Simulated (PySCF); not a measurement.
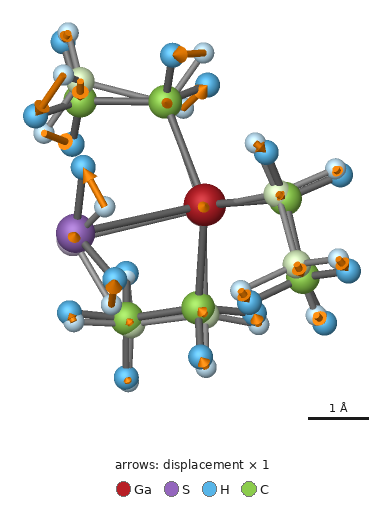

This is a relaxation of C6H17GaS. The starting structure is drawn faded, the final one solid; orange arrows show the displacements, at their true length. The two geometries are superimposed by the best rigid fit.

The picture is a ball-and-stick view, seen from a free direction.

The start comes from GFN2-xTB. Its atoms were then displaced at random by about 0.03 Å.

Level of theory: PBE0-D3(BJ)/def2-SVP geometry optimisation, gas phase in PySCF. 

Question: Atoms of which element are displaced furthest, and by how much?

Answer: Hydrogen: up to 1.04 Å, against 0.55 Å for carbon.

Question: Describe the change and its energy.

Answer: The energy falls by 115.7 kJ/mol in 24 geometry steps. An H atom moves most after the best rigid fit: 1.04 Å. Largest moves by element: H 1.04 Å, C 0.55 Å, S 0.24 Å, Ga 0.20 Å. Among the contacts that change: C–Ga 2.172 → 2.000 Å, C–H 0.998 → 1.104 Å, H–S 1.249 → 1.351 Å, C–Ga 2.059 → 1.997 Å. Among the angles between lasting bonds that change: H–C–H 116.7° → 106.5°, Ga–S–H 85.2° → 94.9°, Ga–C–H 114.1° → 106.3°. Among other motions, groups turn about C–Ga by about 40°, Ga–S by about 30°. Cost: 4.8 min on 2 threads of Intel(R) Xeon(R) 6975P-C, with other jobs on the host.
